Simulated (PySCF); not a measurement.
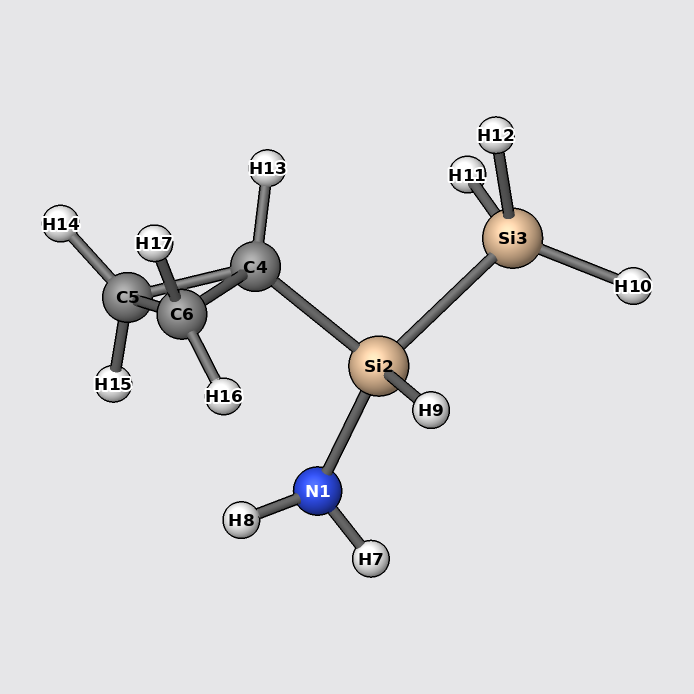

The questions are on isotropic NMR shieldings of the C atoms. Geometry: a frame of a GFN2-xTB molecular-dynamics simulation, not a minimum. Level of theory: GIAO PBE0/pcSseg-1 NMR shielding, non-relativistic, gas phase (PySCF 2.14.0).

Give the isotropic NMR shieldings of the C atoms atom by atom.

| atom | σ (ppm) |
| --- | --- |
| C4 | 191.5 |
| C5 | 166.7 |
| C6 | 160.5 |

Run time: the PBE0/pcSseg-1 NMR shielding run behind this (17 atoms in its input) needed 20 s on one thread (processor not recorded).
